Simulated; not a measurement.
**Molecular dynamics of C3H9BF (charge −1) (part 1 of 6)**

The run: molecular dynamics of C3H9BF, charge −1. Method and program: RKS PBE0-D4/STO-3G.

It belongs to a series of runs on one base structure; here: dynamics from the start. Figures and captions count atoms from 1; the log counts them from 0 in places.

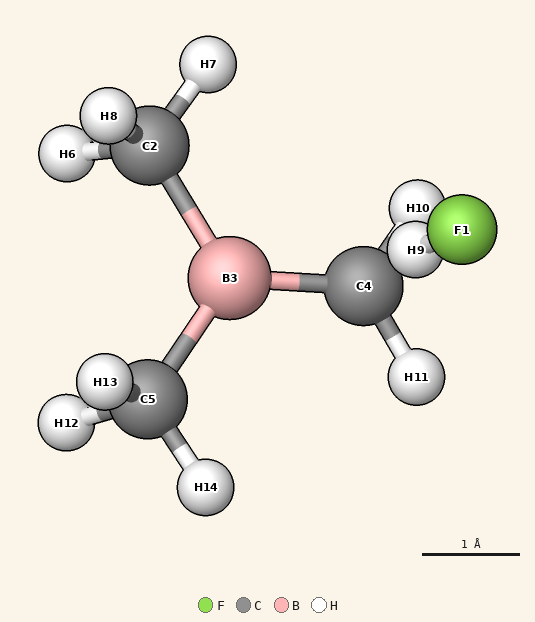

Figure 1. The input geometry (ball-and-stick view, seen at a tilt; atoms are numbered from 1 in the order of the input).

Results in brief

```json
{"quantity": "outcome", "value": "finished"}
{"quantity": "mean temperature over the second half", "value": "184 K"}
{"quantity": "trajectory", "value": "400 steps, 400 fs"}
{"quantity": "ensemble", "value": "nvt_nose_hoover"}
{"quantity": "temperature in the input", "value": "300.0 K"}
{"quantity": "time step", "value": "1.0 fs"}
{"quantity": "potential energy (last step)", "value": "−6554.0961 eV"}
{"quantity": "mean-field energy (last step)", "value": "−6553.8730 eV"}
{"quantity": "largest force (length of the vector) (last step)", "value": "2.861 eV/Å"}
{"quantity": "hardware", "value": "1 thread of Arm Neoverse N1, 24 GiB of memory available, shared host"}
{"quantity": "wall time", "value": "25 min"}
{"quantity": "peak memory", "value": "0.094 GiB"}
```

So short a trajectory is not equilibrated. The temperature stays far from the 300 K of the thermostat over the second half: the run isn't equilibrated.

Input
```yaml
crystal:
  periodic: [false, false, false]
  atoms:
    - { symbol: F, position_ang: [0.270965, -0.597458, -2.923531] }
    - { symbol: C, position_ang: [1.31858, -0.249835, 0.972415] }
    - { symbol: B, position_ang: [-0.037565, 0.209373, 0.23428] }
    - { symbol: C, position_ang: [-0.048372, 1.140567, -0.844678] }
    - { symbol: C, position_ang: [-1.37254, -0.512158, 0.773954] }
    - { symbol: H, position_ang: [1.294823, -0.042047, 2.053619] }
    - { symbol: H, position_ang: [2.212071, 0.250902, 0.576723] }
    - { symbol: H, position_ang: [1.500161, -1.332184, 0.884497] }
    - { symbol: H, position_ang: [0.155497, -0.036319, -2.078542] }
    - { symbol: H, position_ang: [0.825244, 1.727719, -1.141487] }
    - { symbol: H, position_ang: [-0.965293, 1.55332, -1.274597] }
    - { symbol: H, position_ang: [-1.557151, -0.301394, 1.838971] }
    - { symbol: H, position_ang: [-1.320926, -1.609069, 0.69585] }
    - { symbol: H, position_ang: [-2.275595, -0.201215, 0.232427] }
total_charge: -1
basis:
  gaussian: { orbitals: STO-3G }
hamiltonian:
  xc: pbe0
  dispersion: d4
md:
  timestep: 1.0
  n_steps: 400
  ensemble: nvt_nose_hoover
  temperature: 300.0
  initial_velocities: maxwell_boltzmann
  seed: 354086
  nose_hoover: { tau: 300.0, chain_length: 3 }
  masses: [{ species: H, mass: 2.014 }]
```

Launched with:
```bash
dft run input.yaml --threads 1 --pin off --max-ram 2048MiB --backend cpu --events-out ev --progress --plain --runs-dir out
```

What the program printed
```
Engine: dft, aarch64-unknown-linux-gnu
Functional definition: PBE0
  parameter a = 0.25
  parameter kappa = 0.804
  parameter beta = 0.06672455060314922
  exchange = (1 - a)*pbe_x(kappa = kappa, mu = beta*pi^2/3) + a*exact_x
  correlation = pbe_c(beta = beta)
504 factors; integrals over basis functions are off by at most 2.1e-5 eV
mean field evaluation 1: about -6553.8259 eV, gradient 1.1e1 eV
mean field evaluation 2: about -6553.9543 eV, gradient 1.1e1 eV
mean field evaluation 4: about -6554.2999 eV, gradient 5.2e-1 eV
mean field evaluation 8: about -6554.2226 eV, gradient 1.5e-2 eV
mean field -6554.22258022 eV, -240.8632372116 hartree, gradient 8.7e-6 eV, S^2 0.000000; 0 other end points of the search recorded, 0 dependent functions left out
the calculation of the forces begins
reference -6554.22259808 eV, -240.8632378678 hartree; 21, 21 occupied and 13, 13 virtual orbitals, 504 factors
md step     0: t =     0.00 fs  T =   300.0 K  F+E_penalty+E_count = -6554.44288686 eV  E_kin = 0.465336 eV  conserved = -6553.97755087 eV  (21 SCF iters)
these checks for a lower state are left out or cut short: starts, cluster_reference, orbital_swaps, neighbouring_geometries, increment
504 factors; integrals over basis functions are off by at most 2.1e-5 eV
mean field evaluation 16: about -6554.1700 eV, gradient 2.1e-1 eV
mean field -6554.17023662 eV, -240.8613136197 hartree, gradient 9.4e-6 eV, S^2 0.000000; 0 other end points of the search recorded, 0 dependent functions left out
the calculation of the forces begins
reference -6554.17025447 eV, -240.8613142755 hartree; 21, 21 occupied and 13, 13 virtual orbitals, 504 factors
md step     1: t =     1.00 fs  T =   267.7 K  F+E_penalty+E_count = -6554.39055995 eV  E_kin = 0.415252 eV  conserved = -6553.97530845 eV  (26 SCF iters, 3 dispersion substeps)
[... from here on the SCF iterations and repeated set-up lines of each step are left out, up to the last step ...]
md step     2: t =     2.00 fs  T =   194.0 K  F+E_penalty+E_count = -6554.27054742 eV  E_kin = 0.300920 eV  conserved = -6553.96962906 eV  (26 SCF iters, 3 dispersion substeps)
md step     3: t =     3.00 fs  T =   131.2 K  F+E_penalty+E_count = -6554.16894810 eV  E_kin = 0.203469 eV  conserved = -6553.96548247 eV  (26 SCF iters, 3 dispersion substeps)
md step     4: t =     4.00 fs  T =   117.1 K  F+E_penalty+E_count = -6554.14812023 eV  E_kin = 0.181631 eV  conserved = -6553.96649781 eV  (26 SCF iters, 3 dispersion substeps)
md step     5: t =     5.00 fs  T =   144.0 K  F+E_penalty+E_count = -6554.19413037 eV  E_kin = 0.223437 eV  conserved = -6553.97070877 eV  (26 SCF iters, 3 dispersion substeps)
md step     6: t =     6.00 fs  T =   173.8 K  F+E_penalty+E_count = -6554.24348456 eV  E_kin = 0.269652 eV  conserved = -6553.97386000 eV  (26 SCF iters, 3 dispersion substeps)
md step     7: t =     7.00 fs  T =   175.4 K  F+E_penalty+E_count = -6554.24605886 eV  E_kin = 0.272103 eV  conserved = -6553.97399820 eV  (26 SCF iters, 3 dispersion substeps)
md step     8: t =     8.00 fs  T =   146.3 K  F+E_penalty+E_count = -6554.19831623 eV  E_kin = 0.226924 eV  conserved = -6553.97145171 eV  (26 SCF iters, 3 dispersion substeps)
md step     9: t =     9.00 fs  T =   111.0 K  F+E_penalty+E_count = -6554.13988536 eV  E_kin = 0.172157 eV  conserved = -6553.96780349 eV  (26 SCF iters, 3 dispersion substeps)
md step    10: t =    10.00 fs  T =   103.7 K  F+E_penalty+E_count = -6554.12673832 eV  E_kin = 0.160890 eV  conserved = -6553.96593893 eV  (26 SCF iters, 3 dispersion substeps)
md step    11: t =    11.00 fs  T =   140.5 K  F+E_penalty+E_count = -6554.18602153 eV  E_kin = 0.217914 eV  conserved = -6553.96821773 eV  (26 SCF iters, 3 dispersion substeps)
md step    12: t =    12.00 fs  T =   199.7 K  F+E_penalty+E_count = -6554.28282240 eV  E_kin = 0.309821 eV  conserved = -6553.97314242 eV  (26 SCF iters, 3 dispersion substeps)
md step    13: t =    13.00 fs  T =   236.7 K  F+E_penalty+E_count = -6554.34333027 eV  E_kin = 0.367161 eV  conserved = -6553.97635297 eV  (26 SCF iters, 3 dispersion substeps)
md step    14: t =    14.00 fs  T =   222.1 K  F+E_penalty+E_count = -6554.31937180 eV  E_kin = 0.344563 eV  conserved = -6553.97503911 eV  (26 SCF iters, 3 dispersion substeps)
md step    15: t =    15.00 fs  T =   168.2 K  F+E_penalty+E_count = -6554.23096652 eV  E_kin = 0.260937 eV  conserved = -6553.97030160 eV  (26 SCF iters, 3 dispersion substeps)
md step    16: t =    16.00 fs  T =   118.1 K  F+E_penalty+E_count = -6554.14923531 eV  E_kin = 0.183129 eV  conserved = -6553.96641006 eV  (22 SCF iters, 3 dispersion substeps)
md step    17: t =    17.00 fs  T =   107.1 K  F+E_penalty+E_count = -6554.13250892 eV  E_kin = 0.166057 eV  conserved = -6553.96678394 eV  (26 SCF iters, 3 dispersion substeps)
md step    18: t =    18.00 fs  T =   133.1 K  F+E_penalty+E_count = -6554.17635220 eV  E_kin = 0.206526 eV  conserved = -6553.97019085 eV  (25 SCF iters, 3 dispersion substeps)
md step    19: t =    19.00 fs  T =   165.8 K  F+E_penalty+E_count = -6554.22985144 eV  E_kin = 0.257245 eV  conserved = -6553.97301408 eV  (26 SCF iters, 3 dispersion substeps)
md step    20: t =    20.00 fs  T =   177.4 K  F+E_penalty+E_count = -6554.24828267 eV  E_kin = 0.275240 eV  conserved = -6553.97350247 eV  (26 SCF iters, 3 dispersion substeps)
md step    21: t =    21.00 fs  T =   161.9 K  F+E_penalty+E_count = -6554.22253906 eV  E_kin = 0.251134 eV  conserved = -6553.97191919 eV  (26 SCF iters, 3 dispersion substeps)
md step    22: t =    22.00 fs  T =   134.6 K  F+E_penalty+E_count = -6554.17745709 eV  E_kin = 0.208849 eV  conserved = -6553.96917168 eV  (26 SCF iters, 3 dispersion substeps)
md step    23: t =    23.00 fs  T =   122.2 K  F+E_penalty+E_count = -6554.15598887 eV  E_kin = 0.189555 eV  conserved = -6553.96704286 eV  (26 SCF iters, 3 dispersion substeps)
md step    24: t =    24.00 fs  T =   143.4 K  F+E_penalty+E_count = -6554.18970284 eV  E_kin = 0.222492 eV  conserved = -6553.96786919 eV  (26 SCF iters, 3 dispersion substeps)
md step    25: t =    25.00 fs  T =   189.7 K  F+E_penalty+E_count = -6554.26520134 eV  E_kin = 0.294276 eV  conserved = -6553.97164908 eV  (26 SCF iters, 3 dispersion substeps)
md step    26: t =    26.00 fs  T =   227.0 K  F+E_penalty+E_count = -6554.32631351 eV  E_kin = 0.352146 eV  conserved = -6553.97497508 eV  (26 SCF iters, 3 dispersion substeps)
md step    27: t =    27.00 fs  T =   225.9 K  F+E_penalty+E_count = -6554.32413937 eV  E_kin = 0.350410 eV  conserved = -6553.97463041 eV  (26 SCF iters, 3 dispersion substeps)
md step    28: t =    28.00 fs  T =   189.5 K  F+E_penalty+E_count = -6554.26403781 eV  E_kin = 0.293944 eV  conserved = -6553.97108264 eV  (26 SCF iters, 3 dispersion substeps)
md step    29: t =    29.00 fs  T =   149.3 K  F+E_penalty+E_count = -6554.19855144 eV  E_kin = 0.231607 eV  conserved = -6553.96800697 eV  (26 SCF iters, 3 dispersion substeps)
md step    30: t =    30.00 fs  T =   133.1 K  F+E_penalty+E_count = -6554.17356281 eV  E_kin = 0.206463 eV  conserved = -6553.96822632 eV  (26 SCF iters, 3 dispersion substeps)
md step    31: t =    31.00 fs  T =   140.2 K  F+E_penalty+E_count = -6554.18695643 eV  E_kin = 0.217534 eV  conserved = -6553.97061378 eV  (26 SCF iters, 3 dispersion substeps)
md step    32: t =    32.00 fs  T =   149.9 K  F+E_penalty+E_count = -6554.20341560 eV  E_kin = 0.232440 eV  conserved = -6553.97223767 eV  (26 SCF iters, 3 dispersion substeps)
md step    33: t =    33.00 fs  T =   145.8 K  F+E_penalty+E_count = -6554.19680300 eV  E_kin = 0.226130 eV  conserved = -6553.97201016 eV  (23 SCF iters, 3 dispersion substeps)
md step    34: t =    34.00 fs  T =   128.6 K  F+E_penalty+E_count = -6554.16878421 eV  E_kin = 0.199492 eV  conserved = -6553.97070118 eV  (26 SCF iters, 3 dispersion substeps)
md step    35: t =    35.00 fs  T =   110.8 K  F+E_penalty+E_count = -6554.13959413 eV  E_kin = 0.171938 eV  conserved = -6553.96913031 eV  (26 SCF iters, 3 dispersion substeps)
md step    36: t =    36.00 fs  T =   108.3 K  F+E_penalty+E_count = -6554.13448394 eV  E_kin = 0.168009 eV  conserved = -6553.96801210 eV  (26 SCF iters, 3 dispersion substeps)
md step    37: t =    37.00 fs  T =   131.0 K  F+E_penalty+E_count = -6554.17018530 eV  E_kin = 0.203169 eV  conserved = -6553.96862390 eV  (26 SCF iters, 3 dispersion substeps)
md step    38: t =    38.00 fs  T =   171.8 K  F+E_penalty+E_count = -6554.23616437 eV  E_kin = 0.266516 eV  conserved = -6553.97134781 eV  (26 SCF iters, 3 dispersion substeps)
md step    39: t =    39.00 fs  T =   205.9 K  F+E_penalty+E_count = -6554.29155443 eV  E_kin = 0.319424 eV  conserved = -6553.97394800 eV  (26 SCF iters, 3 dispersion substeps)
md step    40: t =    40.00 fs  T =   210.6 K  F+E_penalty+E_count = -6554.29846048 eV  E_kin = 0.326710 eV  conserved = -6553.97369992 eV  (25 SCF iters, 3 dispersion substeps)
md step    41: t =    41.00 fs  T =   188.0 K  F+E_penalty+E_count = -6554.26057938 eV  E_kin = 0.291675 eV  conserved = -6553.97098307 eV  (26 SCF iters, 3 dispersion substeps)
md step    42: t =    42.00 fs  T =   161.5 K  F+E_penalty+E_count = -6554.21725266 eV  E_kin = 0.250441 eV  conserved = -6553.96900473 eV  (26 SCF iters, 3 dispersion substeps)
md step    43: t =    43.00 fs  T =   148.6 K  F+E_penalty+E_count = -6554.19777405 eV  E_kin = 0.230471 eV  conserved = -6553.96960144 eV  (26 SCF iters, 3 dispersion substeps)
md step    44: t =    44.00 fs  T =   145.5 K  F+E_penalty+E_count = -6554.19453102 eV  E_kin = 0.225726 eV  conserved = -6553.97120540 eV  (26 SCF iters, 3 dispersion substeps)
md step    45: t =    45.00 fs  T =   138.6 K  F+E_penalty+E_count = -6554.18403169 eV  E_kin = 0.214946 eV  conserved = -6553.97158650 eV  (26 SCF iters, 3 dispersion substeps)
md step    46: t =    46.00 fs  T =   123.5 K  F+E_penalty+E_count = -6554.15940988 eV  E_kin = 0.191493 eV  conserved = -6553.97051388 eV  (26 SCF iters, 3 dispersion substeps)
md step    47: t =    47.00 fs  T =   109.0 K  F+E_penalty+E_count = -6554.13563578 eV  E_kin = 0.169082 eV  conserved = -6553.96923779 eV  (26 SCF iters, 3 dispersion substeps)
md step    48: t =    48.00 fs  T =   107.2 K  F+E_penalty+E_count = -6554.13220597 eV  E_kin = 0.166288 eV  conserved = -6553.96868578 eV  (26 SCF iters, 3 dispersion substeps)
md step    49: t =    49.00 fs  T =   124.0 K  F+E_penalty+E_count = -6554.15844523 eV  E_kin = 0.192332 eV  conserved = -6553.96897274 eV  (26 SCF iters, 3 dispersion substeps)
md step    50: t =    50.00 fs  T =   156.3 K  F+E_penalty+E_count = -6554.20975717 eV  E_kin = 0.242498 eV  conserved = -6553.97023316 eV  (26 SCF iters, 3 dispersion substeps)
md step    51: t =    51.00 fs  T =   191.1 K  F+E_penalty+E_count = -6554.26571960 eV  E_kin = 0.296453 eV  conserved = -6553.97238546 eV  (22 SCF iters, 3 dispersion substeps)
md step    52: t =    52.00 fs  T =   208.5 K  F+E_penalty+E_count = -6554.29398803 eV  E_kin = 0.323441 eV  conserved = -6553.97383474 eV  (26 SCF iters, 3 dispersion substeps)
md step    53: t =    53.00 fs  T =   197.1 K  F+E_penalty+E_count = -6554.27488370 eV  E_kin = 0.305792 eV  conserved = -6553.97255297 eV  (26 SCF iters, 3 dispersion substeps)
md step    54: t =    54.00 fs  T =   169.6 K  F+E_penalty+E_count = -6554.22885087 eV  E_kin = 0.263100 eV  conserved = -6553.96937144 eV  (26 SCF iters, 3 dispersion substeps)
md step    55: t =    55.00 fs  T =   153.4 K  F+E_penalty+E_count = -6554.20225389 eV  E_kin = 0.238014 eV  conserved = -6553.96800330 eV  (26 SCF iters, 3 dispersion substeps)
md step    56: t =    56.00 fs  T =   160.4 K  F+E_penalty+E_count = -6554.21484164 eV  E_kin = 0.248757 eV  conserved = -6553.96998954 eV  (26 SCF iters, 3 dispersion substeps)
md step    57: t =    57.00 fs  T =   173.7 K  F+E_penalty+E_count = -6554.23799812 eV  E_kin = 0.269460 eV  conserved = -6553.97259648 eV  (26 SCF iters, 3 dispersion substeps)
md step    58: t =    58.00 fs  T =   170.2 K  F+E_penalty+E_count = -6554.23266948 eV  E_kin = 0.263959 eV  conserved = -6553.97292975 eV  (26 SCF iters, 3 dispersion substeps)
md step    59: t =    59.00 fs  T =   145.6 K  F+E_penalty+E_count = -6554.19243704 eV  E_kin = 0.225887 eV  conserved = -6553.97091920 eV  (26 SCF iters, 3 dispersion substeps)
md step    60: t =    60.00 fs  T =   117.6 K  F+E_penalty+E_count = -6554.14650592 eV  E_kin = 0.182451 eV  conserved = -6553.96855108 eV  (25 SCF iters, 3 dispersion substeps)
md step    61: t =    61.00 fs  T =   107.9 K  F+E_penalty+E_count = -6554.13057212 eV  E_kin = 0.167395 eV  conserved = -6553.96778503 eV  (26 SCF iters, 3 dispersion substeps)
md step    62: t =    62.00 fs  T =   124.2 K  F+E_penalty+E_count = -6554.15693606 eV  E_kin = 0.192702 eV  conserved = -6553.96895880 eV  (25 SCF iters, 3 dispersion substeps)
md step    63: t =    63.00 fs  T =   155.9 K  F+E_penalty+E_count = -6554.20807525 eV  E_kin = 0.241886 eV  conserved = -6553.97105894 eV  (25 SCF iters, 3 dispersion substeps)
md step    64: t =    64.00 fs  T =   182.6 K  F+E_penalty+E_count = -6554.25115948 eV  E_kin = 0.283262 eV  conserved = -6553.97294441 eV  (25 SCF iters, 3 dispersion substeps)
md step    65: t =    65.00 fs  T =   186.2 K  F+E_penalty+E_count = -6554.25709534 eV  E_kin = 0.288891 eV  conserved = -6553.97344744 eV  (25 SCF iters, 3 dispersion substeps)
md step    66: t =    66.00 fs  T =   163.5 K  F+E_penalty+E_count = -6554.21980318 eV  E_kin = 0.253661 eV  conserved = -6553.97157390 eV  (25 SCF iters, 3 dispersion substeps)
md step    67: t =    67.00 fs  T =   133.1 K  F+E_penalty+E_count = -6554.16926844 eV  E_kin = 0.206513 eV  conserved = -6553.96834947 eV  (26 SCF iters, 3 dispersion substeps)
md step    68: t =    68.00 fs  T =   123.6 K  F+E_penalty+E_count = -6554.15329488 eV  E_kin = 0.191786 eV  conserved = -6553.96724567 eV  (26 SCF iters, 3 dispersion substeps)
md step    69: t =    69.00 fs  T =   144.1 K  F+E_penalty+E_count = -6554.18744708 eV  E_kin = 0.223481 eV  conserved = -6553.96985527 eV  (22 SCF iters, 3 dispersion substeps)
md step    70: t =    70.00 fs  T =   171.7 K  F+E_penalty+E_count = -6554.23346270 eV  E_kin = 0.266330 eV  conserved = -6553.97320394 eV  (26 SCF iters, 3 dispersion substeps)
md step    71: t =    71.00 fs  T =   176.1 K  F+E_penalty+E_count = -6554.24090856 eV  E_kin = 0.273218 eV  conserved = -6553.97396458 eV  (25 SCF iters, 3 dispersion substeps)
md step    72: t =    72.00 fs  T =   149.1 K  F+E_penalty+E_count = -6554.19666716 eV  E_kin = 0.231274 eV  conserved = -6553.97186003 eV  (26 SCF iters, 3 dispersion substeps)
md step    73: t =    73.00 fs  T =   109.1 K  F+E_penalty+E_count = -6554.13146040 eV  E_kin = 0.169293 eV  conserved = -6553.96878920 eV  (26 SCF iters, 3 dispersion substeps)
md step    74: t =    74.00 fs  T =    84.8 K  F+E_penalty+E_count = -6554.09176425 eV  E_kin = 0.131490 eV  conserved = -6553.96701474 eV  (26 SCF iters, 3 dispersion substeps)
md step    75: t =    75.00 fs  T =    92.7 K  F+E_penalty+E_count = -6554.10472692 eV  E_kin = 0.143850 eV  conserved = -6553.96772873 eV  (26 SCF iters, 3 dispersion substeps)
md step    76: t =    76.00 fs  T =   126.6 K  F+E_penalty+E_count = -6554.15966930 eV  E_kin = 0.196404 eV  conserved = -6553.97025735 eV  (26 SCF iters, 3 dispersion substeps)
md step    77: t =    77.00 fs  T =   162.6 K  F+E_penalty+E_count = -6554.21784575 eV  E_kin = 0.252190 eV  conserved = -6553.97283454 eV  (26 SCF iters, 3 dispersion substeps)
md step    78: t =    78.00 fs  T =   176.3 K  F+E_penalty+E_count = -6554.23978864 eV  E_kin = 0.273390 eV  conserved = -6553.97380068 eV  (26 SCF iters, 3 dispersion substeps)
md step    79: t =    79.00 fs  T =   159.6 K  F+E_penalty+E_count = -6554.21206211 eV  E_kin = 0.247511 eV  conserved = -6553.97217599 eV  (26 SCF iters, 3 dispersion substeps)
md step    80: t =    80.00 fs  T =   129.3 K  F+E_penalty+E_count = -6554.16152338 eV  E_kin = 0.200605 eV  conserved = -6553.96873744 eV  (26 SCF iters, 3 dispersion substeps)
md step    81: t =    81.00 fs  T =   117.0 K  F+E_penalty+E_count = -6554.14037466 eV  E_kin = 0.181501 eV  conserved = -6553.96686045 eV  (26 SCF iters, 3 dispersion substeps)
md step    82: t =    82.00 fs  T =   138.5 K  F+E_penalty+E_count = -6554.17570815 eV  E_kin = 0.214759 eV  conserved = -6553.96911323 eV  (26 SCF iters, 3 dispersion substeps)
md step    83: t =    83.00 fs  T =   173.9 K  F+E_penalty+E_count = -6554.23440929 eV  E_kin = 0.269745 eV  conserved = -6553.97304890 eV  (26 SCF iters, 3 dispersion substeps)
md step    84: t =    84.00 fs  T =   188.1 K  F+E_penalty+E_count = -6554.25763892 eV  E_kin = 0.291729 eV  conserved = -6553.97455128 eV  (26 SCF iters, 3 dispersion substeps)
```
